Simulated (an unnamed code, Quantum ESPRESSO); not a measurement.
# Ir(100), 7 layers: vacuum level and surface dipole, part 3 of 6

How much energy does it take to lift an electron out of Ir(100), 7 layers, and how far do the settings matter?

Quantum ESPRESSO 7.5; plane-wave DFT, PBE, GBRV ultrasoft pseudopotentials; geometry and cross-check by the unnamed code with PAW datasets.

So far. Step 4 (Potential by pp.x): The vacuum is flat to 0.2 meV/Å, so its level is well defined. Inside the slab the curve depends on the local part of the pseudopotentials; only the vacuum level has a meaning of its own. Step 5 (Planar and running averages): Where the running mean is not flat inside, average.x's window, rounded to the grid, doesn't match the spacings there.

### 6. Density by pp.x

The density shows how far the electrons spill into the vacuum.

rho.in reads:

```
&inputpp
  prefix = 'scf'
  outdir = './out'
  filplot = 'rho.dat'
  plot_num = 0
/
```

On the command line:

```sh
$ OMP_NUM_THREADS=1 mpirun -n 4 pp.x -in rho.in > rho.out
```

The program printed:

```text
[banner, memory and clock lines left out]
Program POST-PROC v.7.5 starts

          URL

     ./out/scf.save/

     IMPORTANT: XC functional enforced from input :
     Exchange-correlation= PBE
                           (   1   4   3   4   0   0   0)
     Any further DFT definition will be discarded
     Please, verify this is what you really want

     negative rho (up, down):  2.165E+00 0.000E+00

     Calling punch_plot, plot_num =   0
     Writing data to file  rho.dat
     Message from routine chdens:
     namelist plot not found or invalid, exiting
```

Read from the output:

| Item | Value |
| --- | --- |
| electrons by integration | 105.0 e |

The valence density, planar mean oscillates, so the rows of the table below give means over windows of 2.5 Å about each position, cut where the curve ends. Its maxima inside the range that stand out by 2 % of the span (Å: e/Å³): 7.8: 1.50, 8.3: 1.53, 9.6: 1.53, 10.1: 1.52, 11.6: 1.52, 12.0: 1.51, 13.5: 1.52, 14.0: 1.52, 15.5: 1.51, 15.9: 1.52, 17.4: 1.52, 17.9: 1.53, 19.3: 1.53, 19.7: 1.50. Its minima: 8.0: 1.35, 8.9: 0.550, 9.9: 1.37, 10.9: 0.467, 11.8: 1.37, 12.8: 0.500, 13.8: 1.37, 14.7: 0.500, 15.7: 1.37, 16.6: 0.467, 17.7: 1.37, 18.6: 0.550, 19.5: 1.35.

Mean over planes. Valence density, planar mean against z; means over each step:

```csv
z (Å),"valence density, planar mean (e/Å³)"
2.5,4.3e-6
5.0,0.00366
7.5,0.765
10.0,0.953
12.5,1.12
15.0,1.12
17.5,0.955
20.0,0.770
22.5,0.00386
25.0,4.5e-6
```

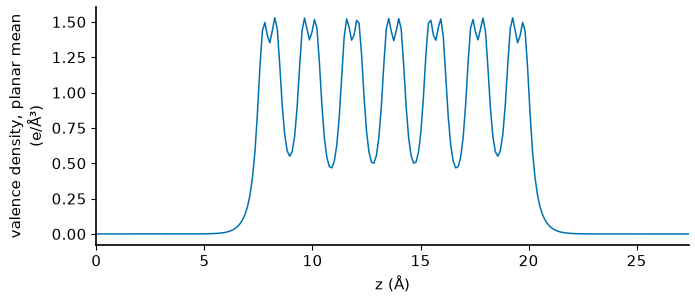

Valence density, planar mean against z.

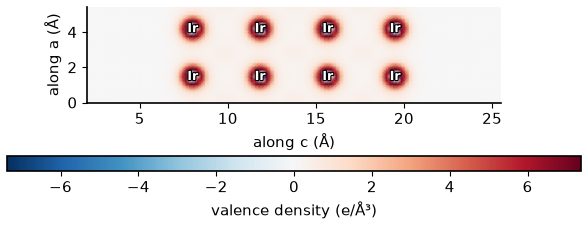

Valence density in the ca plane at fractional y = 0.000, with atoms of Ir within 0.2 Å of it. It is the smooth field of the valence electrons, not physical close to the nuclei. The map starts off the cell's origin, so that atoms lie inside it. The far vacuum is left out of the map.

The density integrates to 105.000 electrons, as the 105 of the input ask.

### 7. Projected density of states

projwfc.x splits the states by atom and orbital; the spilling says how much the atomic basis misses.

pdos.in reads:

```
&projwfc
  prefix = 'scf'
  outdir = './out'
  filpdos = 'pdos'
  Emin = 1.268
  Emax = 13.268
  DeltaE = 0.1
  ngauss = 0
  degauss = 0.01
/
```

On the command line:

```sh
$ OMP_NUM_THREADS=1 mpirun -n 4 projwfc.x -in pdos.in > pdos.out
```

The program printed:

```text
[banner, memory and clock lines left out]
Program PROJWFC v.7.5 starts

          URL

     ./out/scf.save/

     IMPORTANT: XC functional enforced from input :
     Exchange-correlation= PBE
                           (   1   4   3   4   0   0   0)
     Any further DFT definition will be discarded
     Please, verify this is what you really want

     negative rho (up, down):  2.165E+00 0.000E+00

     Gaussian broadening (read from input): ngauss,degauss=   0    0.010000

     Calling projwave ....
     one sub-group per band group will be used

     linear algebra parallelized on   4 procs

  Problem Sizes
  natomwfc =           84
  nx       =           42
  nbnd     =           64
  nkstot   =           21
  npwx     =         1510
  nkb      =          147

     Atomic states used for projection
     (read from pseudopotential files):

     state #   1: atom   1 (Ir ), wfc  1 (l=1 m= 1)
     state #   2: atom   1 (Ir ), wfc  1 (l=1 m= 2)
     state #   3: atom   1 (Ir ), wfc  1 (l=1 m= 3)
     state #   4: atom   1 (Ir ), wfc  2 (l=2 m= 1)
     state #   5: atom   1 (Ir ), wfc  2 (l=2 m= 2)
     state #   6: atom   1 (Ir ), wfc  2 (l=2 m= 3)
     state #   7: atom   1 (Ir ), wfc  2 (l=2 m= 4)
     state #   8: atom   1 (Ir ), wfc  2 (l=2 m= 5)
     state #   9: atom   1 (Ir ), wfc  3 (l=0 m= 1)
     state #  10: atom   1 (Ir ), wfc  4 (l=1 m= 1)
     state #  11: atom   1 (Ir ), wfc  4 (l=1 m= 2)
     state #  12: atom   1 (Ir ), wfc  4 (l=1 m= 3)
     state #  13: atom   2 (Ir ), wfc  1 (l=1 m= 1)
     state #  14: atom   2 (Ir ), wfc  1 (l=1 m= 2)
     state #  15: atom   2 (Ir ), wfc  1 (l=1 m= 3)
     state #  16: atom   2 (Ir ), wfc  2 (l=2 m= 1)
     state #  17: atom   2 (Ir ), wfc  2 (l=2 m= 2)
     state #  18: atom   2 (Ir ), wfc  2 (l=2 m= 3)
     state #  19: atom   2 (Ir ), wfc  2 (l=2 m= 4)
     state #  20: atom   2 (Ir ), wfc  2 (l=2 m= 5)
     state #  21: atom   2 (Ir ), wfc  3 (l=0 m= 1)
     state #  22: atom   2 (Ir ), wfc  4 (l=1 m= 1)
     state #  23: atom   2 (Ir ), wfc  4 (l=1 m= 2)
     state #  24: atom   2 (Ir ), wfc  4 (l=1 m= 3)
     state #  25: atom   3 (Ir ), wfc  1 (l=1 m= 1)
     state #  26: atom   3 (Ir ), wfc  1 (l=1 m= 2)
     state #  27: atom   3 (Ir ), wfc  1 (l=1 m= 3)
     state #  28: atom   3 (Ir ), wfc  2 (l=2 m= 1)
     state #  29: atom   3 (Ir ), wfc  2 (l=2 m= 2)
     state #  30: atom   3 (Ir ), wfc  2 (l=2 m= 3)
     state #  31: atom   3 (Ir ), wfc  2 (l=2 m= 4)
     state #  32: atom   3 (Ir ), wfc  2 (l=2 m= 5)
     state #  33: atom   3 (Ir ), wfc  3 (l=0 m= 1)
     state #  34: atom   3 (Ir ), wfc  4 (l=1 m= 1)
     state #  35: atom   3 (Ir ), wfc  4 (l=1 m= 2)
     state #  36: atom   3 (Ir ), wfc  4 (l=1 m= 3)
     state #  37: atom   4 (Ir ), wfc  1 (l=1 m= 1)
     state #  38: atom   4 (Ir ), wfc  1 (l=1 m= 2)
     state #  39: atom   4 (Ir ), wfc  1 (l=1 m= 3)
     state #  40: atom   4 (Ir ), wfc  2 (l=2 m= 1)
     state #  41: atom   4 (Ir ), wfc  2 (l=2 m= 2)
     state #  42: atom   4 (Ir ), wfc  2 (l=2 m= 3)
     state #  43: atom   4 (Ir ), wfc  2 (l=2 m= 4)
     state #  44: atom   4 (Ir ), wfc  2 (l=2 m= 5)
     state #  45: atom   4 (Ir ), wfc  3 (l=0 m= 1)
     state #  46: atom   4 (Ir ), wfc  4 (l=1 m= 1)
     state #  47: atom   4 (Ir ), wfc  4 (l=1 m= 2)
     state #  48: atom   4 (Ir ), wfc  4 (l=1 m= 3)
     state #  49: atom   5 (Ir ), wfc  1 (l=1 m= 1)
     state #  50: atom   5 (Ir ), wfc  1 (l=1 m= 2)
     state #  51: atom   5 (Ir ), wfc  1 (l=1 m= 3)
     state #  52: atom   5 (Ir ), wfc  2 (l=2 m= 1)
     state #  53: atom   5 (Ir ), wfc  2 (l=2 m= 2)
     state #  54: atom   5 (Ir ), wfc  2 (l=2 m= 3)
     state #  55: atom   5 (Ir ), wfc  2 (l=2 m= 4)
     state #  56: atom   5 (Ir ), wfc  2 (l=2 m= 5)
     state #  57: atom   5 (Ir ), wfc  3 (l=0 m= 1)
     state #  58: atom   5 (Ir ), wfc  4 (l=1 m= 1)
     state #  59: atom   5 (Ir ), wfc  4 (l=1 m= 2)
     state #  60: atom   5 (Ir ), wfc  4 (l=1 m= 3)
     state #  61: atom   6 (Ir ), wfc  1 (l=1 m= 1)
     state #  62: atom   6 (Ir ), wfc  1 (l=1 m= 2)
     state #  63: atom   6 (Ir ), wfc  1 (l=1 m= 3)
     state #  64: atom   6 (Ir ), wfc  2 (l=2 m= 1)
     state #  65: atom   6 (Ir ), wfc  2 (l=2 m= 2)
     state #  66: atom   6 (Ir ), wfc  2 (l=2 m= 3)
     state #  67: atom   6 (Ir ), wfc  2 (l=2 m= 4)
     state #  68: atom   6 (Ir ), wfc  2 (l=2 m= 5)
     state #  69: atom   6 (Ir ), wfc  3 (l=0 m= 1)
     state #  70: atom   6 (Ir ), wfc  4 (l=1 m= 1)
     state #  71: atom   6 (Ir ), wfc  4 (l=1 m= 2)
     state #  72: atom   6 (Ir ), wfc  4 (l=1 m= 3)
     state #  73: atom   7 (Ir ), wfc  1 (l=1 m= 1)
     state #  74: atom   7 (Ir ), wfc  1 (l=1 m= 2)
     state #  75: atom   7 (Ir ), wfc  1 (l=1 m= 3)
     state #  76: atom   7 (Ir ), wfc  2 (l=2 m= 1)
     state #  77: atom   7 (Ir ), wfc  2 (l=2 m= 2)
     state #  78: atom   7 (Ir ), wfc  2 (l=2 m= 3)
     state #  79: atom   7 (Ir ), wfc  2 (l=2 m= 4)
     state #  80: atom   7 (Ir ), wfc  2 (l=2 m= 5)
     state #  81: atom   7 (Ir ), wfc  3 (l=0 m= 1)
     state #  82: atom   7 (Ir ), wfc  4 (l=1 m= 1)
     state #  83: atom   7 (Ir ), wfc  4 (l=1 m= 2)
     state #  84: atom   7 (Ir ), wfc  4 (l=1 m= 3)

[... projections of each state ...]
Lowdin Charges:

     Atom #   1: total charge =  14.9730, s =  0.4156,
     Atom #   1: total charge =  14.9730, p =  6.8387, pz=  2.2058, px=  2.3165, py=  2.3165,
     Atom #   1: total charge =  14.9730, d =  7.7187, dz2=  1.6585, dxz=  1.5274, dyz=  1.5274, dx2-y2=  1.4915, dxy=  1.5139,
     Atom #   2: total charge =  14.9951, s =  0.3284,
     Atom #   2: total charge =  14.9951, p =  7.0378, pz=  2.3688, px=  2.3345, py=  2.3345,
     Atom #   2: total charge =  14.9951, d =  7.6290, dz2=  1.6506, dxz=  1.4393, dyz=  1.4393, dx2-y2=  1.4921, dxy=  1.6077,
     Atom #   3: total charge =  14.9911, s =  0.3254,
     Atom #   3: total charge =  14.9911, p =  7.0100, pz=  2.3389, px=  2.3356, py=  2.3356,
     Atom #   3: total charge =  14.9911, d =  7.6557, dz2=  1.6220, dxz=  1.4708, dyz=  1.4708, dx2-y2=  1.4471, dxy=  1.6449,
     Atom #   4: total charge =  14.9866, s =  0.3232,
     Atom #   4: total charge =  14.9866, p =  7.0169, pz=  2.3412, px=  2.3378, py=  2.3378,
     Atom #   4: total charge =  14.9866, d =  7.6466, dz2=  1.6263, dxz=  1.4700, dyz=  1.4700, dx2-y2=  1.4483, dxy=  1.6320,
     Atom #   5: total charge =  14.9911, s =  0.3254,
     Atom #   5: total charge =  14.9911, p =  7.0100, pz=  2.3389, px=  2.3356, py=  2.3356,
     Atom #   5: total charge =  14.9911, d =  7.6557, dz2=  1.6220, dxz=  1.4708, dyz=  1.4708, dx2-y2=  1.4471, dxy=  1.6449,
     Atom #   6: total charge =  14.9951, s =  0.3284,
     Atom #   6: total charge =  14.9951, p =  7.0378, pz=  2.3688, px=  2.3345, py=  2.3345,
     Atom #   6: total charge =  14.9951, d =  7.6290, dz2=  1.6506, dxz=  1.4393, dyz=  1.4393, dx2-y2=  1.4921, dxy=  1.6077,
     Atom #   7: total charge =  14.9730, s =  0.4156,
     Atom #   7: total charge =  14.9730, p =  6.8387, pz=  2.2058, px=  2.3165, py=  2.3165,
     Atom #   7: total charge =  14.9730, d =  7.7187, dz2=  1.6585, dxz=  1.5274, dyz=  1.5274, dx2-y2=  1.4915, dxy=  1.5139,
     Spilling Parameter:   0.0009
```

This step gave:

* spilling of the projection: 9.00e-4

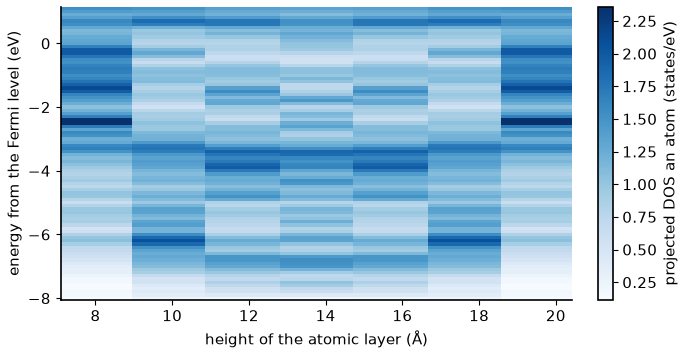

Projected DOS an atom over height of the atomic layer and energy from the Fermi level. Columns are the atomic layers from the bottom up.

The atomic orbitals miss 0.1 % of the occupied states; for empty states the projections can miss much more.

### 8. SCF with pw.x: open boundaries by the effective screening medium

Open boundaries by another road: assume_isolated = 'esm' with bc1, the slab centred on z = 0.

esm.in reads:

```
&control
  prefix = 'esm'
  outdir = './out'
  pseudo_dir = './pseudo'
  calculation = 'scf'
  tprnfor = .true.
/
&system
  ibrav = 0
  nat = 7
  ntyp = 1
  ecutwfc = 40
  ecutrho = 200
  occupations = 'smearing'
  smearing = 'mv'
  degauss = 0.02
  assume_isolated = 'esm'
  esm_bc = 'bc1'
/
&electrons
  conv_thr = 1e-07
  mixing_beta = 0.4
  electron_maxstep = 120
  mixing_mode = 'local-TF'
/
ATOMIC_SPECIES
  Ir  192.2170  ir_pbe_v1.2.uspp.F.UPF
CELL_PARAMETERS angstrom
  2.71529003980000 0.00000000000000 0.00000000000000
  0.00000000000000 2.71529003980000 0.00000000000000
  0.00000000000000 0.00000000000000 27.52000000000000
ATOMIC_POSITIONS crystal
  Ir  0.000000000000 0.000000000000 -0.208660214324
  Ir  0.500000000000 0.500000000000 -0.141297946781
  Ir  0.000000000000 0.000000000000 -0.069767445998
  Ir  0.500000000000 0.500000000000 -0.000000004098
  Ir  0.000000000000 0.000000000000 0.069767437802
  Ir  0.500000000000 0.500000000000 0.141297942325
  Ir  0.000000000000 0.000000000000 0.208660214324
K_POINTS automatic
  10 10 1 0 0 0
```

On the command line:

```sh
$ OMP_NUM_THREADS=1 mpirun -n 4 pw.x -nk 4 -in esm.in > esm.out
```

The program printed:

```text
[banner, memory and clock lines left out]
Program PWSCF v.7.5 starts
[citation notice left out]

[...]
Message from routine setup:
[...]
bravais-lattice index     =            0
     lattice parameter (alat)  =       5.1312  a.u.
     unit-cell volume          =    1369.2334 (a.u.)^3
     number of atoms/cell      =            7
     number of atomic types    =            1
     number of electrons       =       105.00
     number of Kohn-Sham states=           64
     kinetic-energy cutoff     =      40.0000  Ry
     charge density cutoff     =     200.0000  Ry
     scf convergence threshold =      1.0E-07
     mixing beta               =       0.4000
     number of iterations used =            8  local-TF  mixing
     Exchange-correlation= SLA  PW   PBE  PBE
                           (   1   4   3   4   0   0   0)

     Effective Screening Medium Method
     Boundary Conditions: Vacuum-Slab-Vacuum
     total charge in unit cell        =   0.0000
     grid points for fit at edges     =        4

[...]
PseudoPot. # 1 for Ir read from file:
     ./pseudo/ir_pbe_v1.2.uspp.F.UPF
     Pseudo is Ultrasoft + core correction, Zval = 15.0
     Generated by new atomic code, or converted to UPF format
     Using radial grid of  983 points,  7 beta functions with:
                l(1) =   0
                l(2) =   0
                l(3) =   1
                l(4) =   1
                l(5) =   1
                l(6) =   2
                l(7) =   2
     Q(r) pseudized with  8 coefficients,  rinner =    1.400   1.400   1.400
                                                       1.400   1.400

     atomic species   valence    mass     pseudopotential
     Ir               15.00   192.21700     Ir( 1.00)

     16 Sym. Ops., with inversion, found

[...]
number of k points=    21  Marzari-Vanderbilt smearing, width (Ry)=  0.0200
[...]
Dense  grid:    65599 G-vectors     FFT dimensions: (  24,  24, 240)

     Smooth grid:    46933 G-vectors     FFT dimensions: (  24,  24, 216)

     Initial potential from superposition of free atoms

     starting charge     101.4998, renormalised to     105.0000

     negative rho (up, down):  2.535E+00 0.000E+00
     Starting wfcs are   84 randomized atomic wfcs

     Self-consistent Calculation

     iteration #  1     ecut=    40.00 Ry     beta= 0.40
     Davidson diagonalization with overlap
     ethr =  1.00E-02,  avg # of iterations =  2.8

     negative rho (up, down):  2.322E+00 0.000E+00

     total energy              =   -1272.66640564 Ry
     estimated scf accuracy    <      10.16809775 Ry

     iteration #  2     ecut=    40.00 Ry     beta= 0.40
[...]
negative rho (up, down):  2.121E+00 0.000E+00

[...]
total energy              =   -1271.90104630 Ry
     estimated scf accuracy    <       3.26392869 Ry

     iteration #  3     ecut=    40.00 Ry     beta= 0.40
[...]
negative rho (up, down):  2.098E+00 0.000E+00

[...]
total energy              =   -1271.91285936 Ry
     estimated scf accuracy    <       0.43061261 Ry

     iteration #  4     ecut=    40.00 Ry     beta= 0.40
[...]
negative rho (up, down):  2.139E+00 0.000E+00

[...]
total energy              =   -1272.21866727 Ry
     estimated scf accuracy    <       0.13323456 Ry

     iteration #  5     ecut=    40.00 Ry     beta= 0.40
[...]
c_bands:  2 eigenvalues not converged
     c_bands:  2 eigenvalues not converged
     c_bands:  3 eigenvalues not converged
[...]
negative rho (up, down):  2.218E+00 0.000E+00

[...]
total energy              =   -1272.23073385 Ry
     estimated scf accuracy    <       0.04632472 Ry

     iteration #  6     ecut=    40.00 Ry     beta= 0.40
[...]
c_bands:  3 eigenvalues not converged
     c_bands:  1 eigenvalues not converged
     c_bands:  1 eigenvalues not converged
[...]
negative rho (up, down):  2.243E+00 0.000E+00

[...]
total energy              =   -1272.23726931 Ry
     estimated scf accuracy    <       0.03789465 Ry

[...]
iteration # 18     ecut=    40.00 Ry     beta= 0.40
[...]
c_bands:  1 eigenvalues not converged
     c_bands:  1 eigenvalues not converged
[...]
negative rho (up, down):  2.165E+00 0.000E+00

[...]
total energy              =   -1272.26099643 Ry
     estimated scf accuracy    <       0.00000028 Ry

     iteration # 19     ecut=    40.00 Ry     beta= 0.40
[...]
c_bands:  1 eigenvalues not converged
     c_bands:  1 eigenvalues not converged
[...]
negative rho (up, down):  2.165E+00 0.000E+00

[...]
total energy              =   -1272.26103920 Ry
     estimated scf accuracy    <       0.00000025 Ry

     iteration # 20     ecut=    40.00 Ry     beta= 0.40
[...]
c_bands:  1 eigenvalues not converged
     c_bands:  1 eigenvalues not converged
[...]
negative rho (up, down):  2.165E+00 0.000E+00

[...]
total energy              =   -1272.26119240 Ry
     estimated scf accuracy    <       0.00000016 Ry

     iteration # 21     ecut=    40.00 Ry     beta= 0.40
[...]
negative rho (up, down):  2.165E+00 0.000E+00

[...]
End of self-consistent calculation

          k = 0.0000 0.0000 0.0000 (  5913 PWs)   bands (ev):

   -55.5938 -55.4682 -55.3432 -55.1850 -55.1850 -55.1296 -55.1178 -55.1178
   -55.0879 -55.0879 -54.9777 -54.9777 -54.9711 -54.9285 -54.9285 -54.3945
   -54.3942 -54.3574 -54.3574 -54.3574 -54.3574 -16.2698 -15.4593 -14.3979
   -13.2970 -13.2892 -12.7229 -12.6253 -12.5017 -12.3441 -11.8807 -11.1040
   -10.2786  -9.6810  -9.4717  -9.2317  -9.2317  -8.7350  -8.7350  -8.3786
    -8.0594  -8.0594  -8.0569  -7.6354  -7.1181  -7.0053  -7.0053  -6.8425
    -6.6410  -6.3778  -6.3026  -6.0855  -5.8141  -5.8141  -5.5633  -5.0558
    -4.8380  -4.8380  -4.6405  -4.5913  -4.5183  -4.2780  -4.2780  -3.8021

          k = 0.0000 0.1000 0.0000 (  5863 PWs)   bands (ev):

   -55.5782 -55.4677 -55.3579 -55.2169 -55.1947 -55.1762 -55.1504 -55.1111
   -55.0836 -55.0697 -55.0374 -54.9765 -54.9673 -54.9518 -54.9305 -54.3983
   -54.3983 -54.3873 -54.3871 -54.3552 -54.3552 -15.9832 -15.1984 -14.1690
   -13.0873 -13.0758 -12.5110 -12.4263 -12.2966 -12.1346 -11.6911 -10.9727
   -10.2122  -9.6951  -9.3188  -9.2312  -9.1442  -8.9012  -8.8673  -8.7229
    -8.6789  -8.1625  -7.7030  -7.5015  -7.3421  -7.2408  -6.9649  -6.8246
    -6.7855  -6.6334  -6.5292  -6.2289  -6.0492  -5.8337  -5.8050  -5.5063
    -5.2379  -4.8452  -4.8391  -4.5536  -4.5063  -4.2613  -3.0898  -2.0883

[...]
the Fermi energy is    -5.5885 ev

!    total energy              =   -1272.26116907 Ry
     estimated scf accuracy    <       0.00000004 Ry
     smearing contrib. (-TS)   =       0.00051415 Ry
     internal energy E=F+TS    =   -1272.26168322 Ry

     The total energy is F=E-TS. E is the sum of the following terms:
     one-electron contribution =   44345.05265517 Ry
     hartree contribution      =  -22189.85801194 Ry
     xc contribution           =    -352.67908672 Ry
     ewald contribution        =  -23074.77723972 Ry

     convergence has been achieved in  21 iterations

     negative rho (up, down):  2.165E+00 0.000E+00

     Forces acting on atoms (cartesian axes, Ry/au):

     atom    1 type  1   force =     0.00000000    0.00000000    0.00026700
     atom    2 type  1   force =     0.00000000    0.00000000   -0.00060270
     atom    3 type  1   force =     0.00000000    0.00000000   -0.01644223
     atom    4 type  1   force =     0.00000000    0.00000000    0.00000000
     atom    5 type  1   force =     0.00000000    0.00000000    0.01644223
     atom    6 type  1   force =     0.00000000    0.00000000    0.00060270
     atom    7 type  1   force =     0.00000000    0.00000000   -0.00026700

     Total force =     0.023272     Total SCF correction =     0.001411

[...]
```

This step gave:

```
Fermi energy                                                   : -5.588 eV
vacuum line at the lower end of the cell, over the Fermi level : 5.588 eV
vacuum line at the upper end of the cell, over the Fermi level : 5.589 eV
```

The potential energy, planar mean oscillates, so the rows of the table below give means over windows of 1.95 Å about each position, cut where the curve ends. Its maxima inside the range that stand out by 2 % of the span (Å: eV): -4.8: -4.83, -2.9: -3.71, -0.9: -4.40, 0.9: -4.40, 2.9: -3.71, 4.8: -4.83. Its minima: -5.7: -22.5, -3.9: -23.0, -1.9: -23.0, 0.0: -23.1, 1.9: -23.0, 3.9: -23.0, 5.7: -22.5.

Electrostatic potential energy of an electron; zero at the Fermi level. Potential energy, planar mean against z; means over each step:

```csv
z (Å),"potential energy, planar mean (eV)"
-12.79,5.59
-10.84,5.59
-8.89,5.55
-6.94,-1.23
-4.99,-14.8
-3.04,-13.7
-1.09,-14.3
0.86,-14.3
2.81,-13.7
4.76,-14.9
6.71,-4.28
8.66,5.52
10.61,5.59
12.56,5.59
```

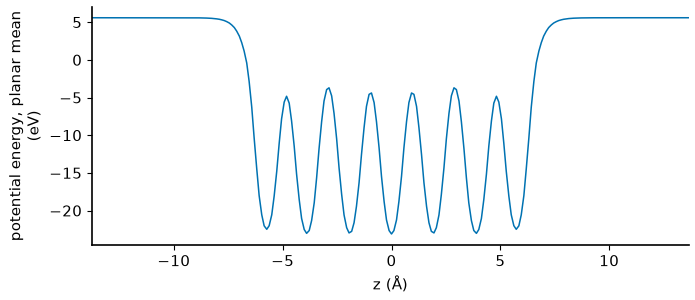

Potential energy, planar mean, plotted against z.

The vacuum levels are read from the outermost 0.7 Å of the cell on either side.

The run needed 21 iterations to bring the estimated error under 1e-07 Ry; the largest force on any atom, held or free, is 0.42 eV/Å.

The upper level is 5.589 eV against 5.589 eV from the periodic run.

[end of part 3 of 6]

[Logs are printed without paths, hosts, clocks, repeated set-up lines and the standing remarks that a program may print on its own settings, such as how far it seeks lower states.]

[Hosts, paths, dates, database ids (printed as entryN), source tags and the programs' standing remarks are cut or masked in the printed files.]

[Maps of the electrostatic potential energy from the unnamed code leave out the sawtooth potential of an applied field or a dipole correction, so their vacuum need not be flat; planar profiles and work functions include it.]
